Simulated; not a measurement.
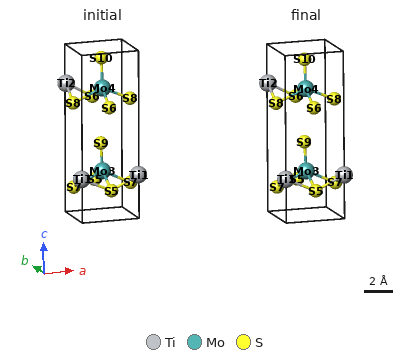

The structure of solid TiMoS$_{3}$ (a generated structure, set up in P1) (coarse preliminary run) before (left) and after (right) a relaxation, at one scale.

Style: ball-and-stick. Shown: the cell of the calculation, slightly off an axis.

Level of theory: DFT PBE, scalar-relativistic, plane waves, PAW. Settings: plane-wave cutoff 420 eV; k-point mesh 6 × 6 × 2; occupations gaussian; smearing width 0.2 eV; collinear spin; cell and atoms relaxed; force threshold 0.025 eV/Å; at most 60 steps.

### What changed between the two?

The run was cut off at its time limit before the relaxation converged, so the last structure is only a point on the way. The largest move relative to the cell is that of S9, 0.11 Å along [0 3 2]. By element the largest moves are S 0.11 Å, Mo 0.05 Å, Ti 0.03 Å. Cell: a 4.331 → 4.420 Å (+2.1 %), b 4.282 → 4.390 Å (+2.5 %), c 12.380 → 12.359 Å (−0.2 %), α 89.3° → 89.1°, β 89.0° → 89.5°, γ 88.4° → 90.5°. Volume +4.5 %. Among the contacts that change: Ti2–Mo4 2.935 → 3.082 Å, Ti1–Mo3 2.969 → 3.098 Å, Ti1–Mo3 (another image) 3.036 → 3.157 Å, Mo3–S5 2.273 → 2.383 Å. Among the angles between lasting bonds that change: S6–Mo4–S8 75.9° → 79.9°, S5–Mo3–S9 119.6° → 116.2°, Ti2–S8–Mo4 76.3° → 79.4°. The space group stays P1 (No. 1). The energy falls by 50.7 meV per atom in 1 geometry step. Largest force component: 1.7 eV/Å at the start, 0.52 eV/Å at the end. Pressure: 5.23 GPa at the start and 0.20 GPa at the end. Cost: 8 min on 1 thread of Intel(R) Xeon(R) 6975P-C (Granite Rapids), with other jobs on the host, peak memory 1 GiB.
